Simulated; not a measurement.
Consider FeO2 (1T sheet).

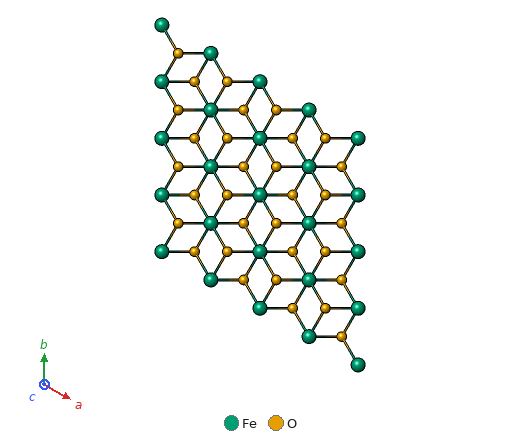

The structure (iron teal, oxygen orange). 4×4×1 cells are drawn. Some periodic images of atoms are drawn too.

The cell holds 3 atoms: 1 Fe and 2 O. Cell: a = 2.816 Å, b = 2.816 Å, c = 28.557 Å, α = 90.0°, β = 90.0°, γ = 120.0°. Vacuum lies along c.

```xyz
3
Lattice="0.0000 1.9911 1.9911 1.9911 -1.9911 0.0000 16.4876 16.4876 -16.4876" Properties=species:S:1:pos:R:3
Fe    5.3055    5.3055   -5.3055
O     7.1694    5.1783   -5.1783
O     5.4327    5.4327   -3.4416
```

The structure was relaxed with PBE. The structure was generated from a model, not taken from a measurement. The runs that relaxed it are not among those shown. The program's search for lower electronic states was switched off, so nothing shows that the state found is the lowest. PAW set soft_2, made with PBE.

A constrained-RPA run (non-magnetic PBE; Fe d, bands v2 to c3, 6×6×1 mesh, medium accuracy) builds 5 functions on bands 4.4 eV wide, with 4.0 electrons in the window. The bare on-site interaction is 17.8 eV and the bare J 0.56 eV.

**Question.** Estimate U, U′ and J.

On the Fe d shell, U = 4.57 eV (26 % of the bare value), U′ = 3.69 eV, J = 0.42 eV.

The parent state is non-magnetic and the interaction static (zero frequency); U depends on the window and the orbitals, so it belongs to this model alone.

Measured cost: 98 s on 4 threads of Arm Neoverse V1, shared host (SCF and constrained RPA, PBE, FeO2, 3 atoms, k-mesh 12×12×1, cutoff 420 eV, screening k-mesh 6×6×1).

[Paths, hosts, dates, memory and timing lines, banners, echoed tables and standing remarks are left out of the program output.]

[Logs are printed without paths, hosts, clocks, repeated set-up lines and the standing remarks that a program may print on its own settings, such as how far it seeks lower states.]

[Runs of the session that timed out or met a known fault of the program may be left out.]

[Hosts, paths, dates, database ids (printed as entryN), source tags and the programs' standing remarks are cut or masked in the printed files.]
